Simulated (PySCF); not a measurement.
NMR shielding calculation of C$_{5}$H$_{7}$ClO$_{2}$

C$_{5}$H$_{7}$ClO$_{2}$, computed with GIAO mPW1PW91/pcSseg-1 NMR shielding, non-relativistic, gas phase (PySCF 2.14.0).

The geometry comes from this level: GFN2-xTB. Figures and captions count atoms from 1; the log counts them from 0 in places.

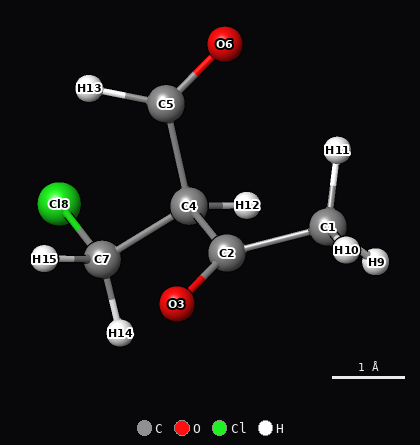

Fig. 1: The structure (ball-and-stick view, seen at a tilt; atoms are numbered from 1 in the order of the input). Bond lengths as drawn: C–C 1.49 to 1.54 Å, C–Cl 1.79 Å, C–H 1.09 to 1.10 Å and C–O 1.20 Å.

Results in brief

```json
{"quantity": "outcome", "value": "converged"}
{"quantity": "total energy", "value": "−805.260278 hartree"}
{"quantity": "HOMO", "value": "−7.84 eV"}
{"quantity": "LUMO", "value": "−1.77 eV"}
{"quantity": "dipole moment", "value": "1.57 D"}
{"quantity": "isotropic shielding, C", "value": "−18.5 to 155.1 ppm"}
{"quantity": "isotropic shielding, O", "value": "−365.2 to −326.1 ppm"}
{"quantity": "isotropic shielding, Cl", "value": "887.6 ppm"}
{"quantity": "isotropic shielding, H", "value": "22.1 to 29.9 ppm"}
{"quantity": "hardware", "value": "1 CPU thread, shared host"}
{"quantity": "wall time", "value": "29 s"}
{"quantity": "peak memory", "value": "0.81 GiB"}
```

Input
```
{"job": {"xc": "mPW1PW91", "basis": "pcSseg-1", "kind": "nmr", "pop": true}, "charge": 0, "multiplicity": 1}
C      2.068641     0.257237     0.219935
C      0.809072    -0.515307     0.442193
O      0.694343    -1.457326     1.177232
C     -0.394751     0.026150    -0.356284
C     -0.868800     1.253184     0.394718
O     -0.268239     2.287472     0.441174
C     -1.481904    -1.028553    -0.478962
Cl    -2.866862    -0.382251    -1.402346
H      2.441856     0.060230    -0.783597
H      2.823433    -0.035172     0.944821
H      1.861306     1.323849     0.296157
H     -0.036950     0.345391    -1.338931
H     -1.821279     1.107006     0.930515
H     -1.116904    -1.906034    -1.011824
H     -1.847376    -1.327885     0.503287
```

The first line tells a small driver script what to run in PySCF; the rest is the geometry in Å.

Run as:
```bash
OMP_NUM_THREADS=1 python <driver script> task.json out
```

What the program printed
```
coarse grid: 13568 points
cycle   1  E = -804.9599004196  dE =  1.225e+00  |g| = 1.082e+00  |ddm| = 3.484e+00
cycle   2  E = -804.1421478300  dE =  8.178e-01  |g| = 2.330e+00  |ddm| = 3.104e+00
cycle   3  E = -805.1849379652  dE = -1.043e+00  |g| = 1.542e-01  |ddm| = 2.397e+00
cycle   4  E = -805.1896959528  dE = -4.758e-03  |g| = 7.206e-02  |ddm| = 1.833e-01
cycle   5  E = -805.1908466013  dE = -1.151e-03  |g| = 1.237e-02  |ddm| = 6.078e-02
cycle   6  E = -805.1908762925  dE = -2.969e-05  |g| = 4.350e-03  |ddm| = 1.098e-02
cycle   7  E = -805.1908793524  dE = -3.060e-06  |g| = 1.928e-03  |ddm| = 4.214e-03
final grid: 127808 points
cycle   8  E = -805.2602541234  dE = -2.950e-05  |g| = 1.119e-02  |ddm| = 2.541e-02
cycle   9  E = -805.2601847380  dE =  6.939e-05  |g| = 2.221e-02  |ddm| = 2.397e-02
cycle  10  E = -805.2602776763  dE = -9.294e-05  |g| = 1.550e-03  |ddm| = 1.690e-02
cycle  11  E = -805.2602781466  dE = -4.703e-07  |g| = 3.279e-04  |ddm| = 1.244e-03
cycle  12  E = -805.2602781680  dE = -2.139e-08  |g| = 1.223e-04  |ddm| = 3.886e-04
cycle  13  E = -805.2602781705  dE = -2.510e-09  |g| = 5.581e-05  |ddm| = 1.278e-04
cycle  14  E = -805.2602781711  dE = -5.361e-10  |g| = 1.494e-05  |ddm| = 5.190e-05
```

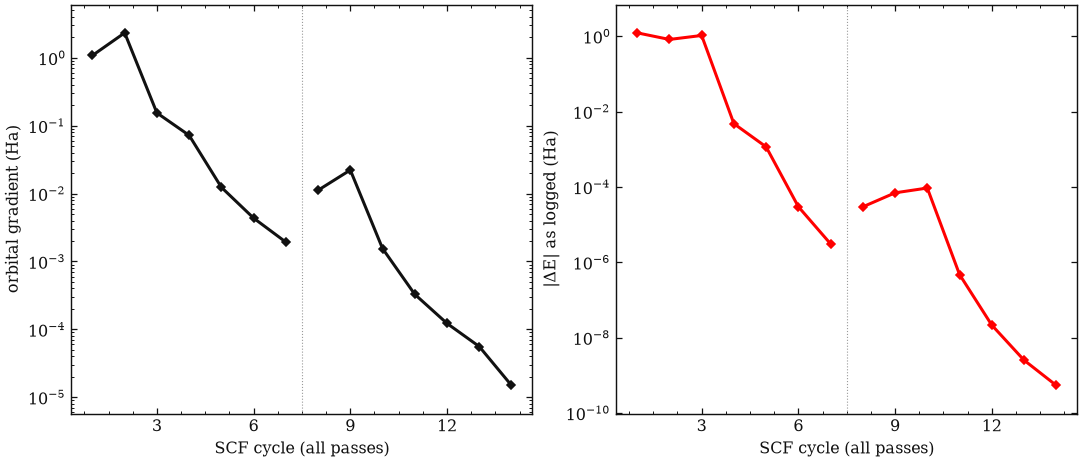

Fig. 2: Convergence of the self-consistent field: orbital gradient and size of the energy change against the SCF cycle. The dotted line marks the change from a coarse to the final integration grid. The first 7 cycles use a coarse grid, the final grid takes over at cycle 8, and the field converges after 14 cycles in all.

```
converged SCF energy = -805.2602781711

GIAO shielding tensors (ppm)
atom      isotropic    diamagn.    paramagn.     s11        s22        s33       span
  0 C      155.101     252.508     -97.406    132.541    141.903    190.860     58.319
  1 C      -18.483     249.736    -268.219   -109.391    -35.871     89.814    199.205
  2 O     -326.050     400.859    -726.909   -906.199   -414.872    342.919   1249.118
  3 C      112.977     256.964    -143.987     82.056    114.882    141.992     59.936
  4 C      -16.695     249.169    -265.864   -106.860    -27.011     83.786    190.646
  5 O     -365.230     399.217    -764.447   -997.731   -456.845    358.886   1356.617
  6 C      138.770     244.887    -106.117    113.294    131.731    171.284     57.990
  7 Cl     887.615    1145.843    -258.228    749.248    836.124   1077.473    328.225
  8 H       29.725      29.835      -0.110     26.868     28.516     33.791      6.923
  9 H       29.898      28.670       1.228     26.202     27.802     35.689      9.488
 10 H       28.210      30.530      -2.320     23.975     28.898     31.758      7.783
 11 H       28.230      33.613      -5.383     24.222     28.243     32.225      8.004
 12 H       22.101      28.990      -6.889     19.726     21.141     25.435      5.710
 13 H       27.948      29.099      -1.152     22.557     27.803     33.482     10.925
 14 H       27.341      29.702      -2.360     21.161     26.916     33.947     12.786
```

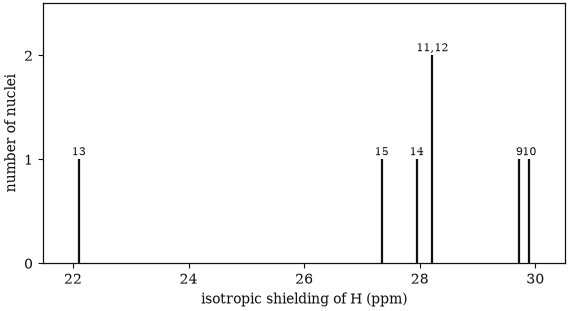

Fig. 3: Isotropic shieldings of the hydrogen nuclei in this fixed geometry, labelled by atom number; shielding grows to the right, so chemical shift grows to the left. The least shielded is H13 (22.1 ppm), the most shielded H10 (29.9 ppm).

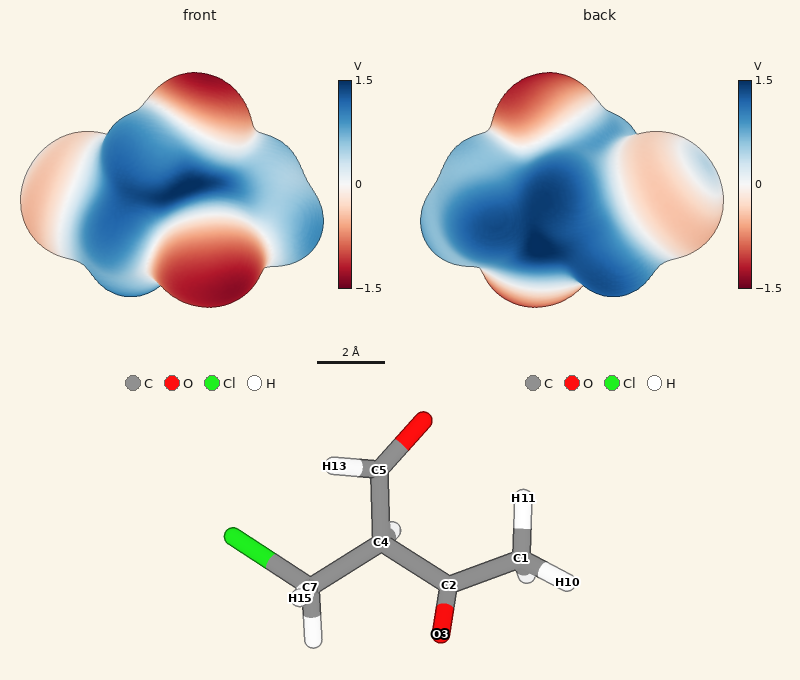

Fig. 4: The electrostatic potential painted on the density surface at 0.002 e/bohr³, seen face on and from behind; the colour scale runs from red (negative) to blue (positive). The bare structure is drawn below in the same view.

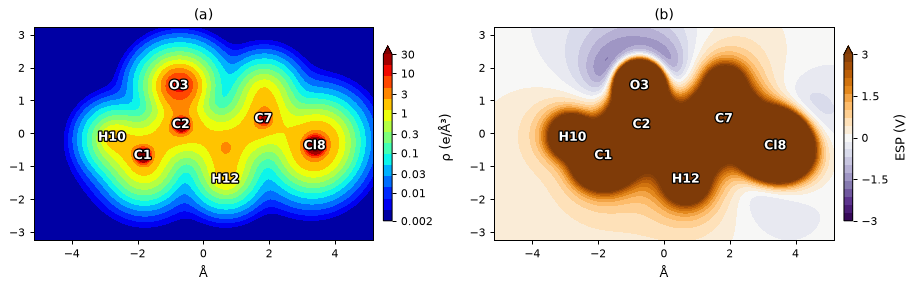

Fig. 5: (a) total electron density; (b) molecular electrostatic potential on the plane of atoms C2, C1 and H10. The plane passes through C, O, Cl and H nuclei. C–O (1.20 Å): ρ at the midpoint is about 3.4 e/Å³. C–C (1.49 Å): ρ at the midpoint is about 1.8 e/Å³. C–Cl (1.79 Å): ρ at the midpoint is about 1.3 e/Å³. C–H (1.09 Å): ρ is about 2 e/Å³ halfway.

Hardware: one thread of Arm Neoverse V2. The machine was shared with other jobs.
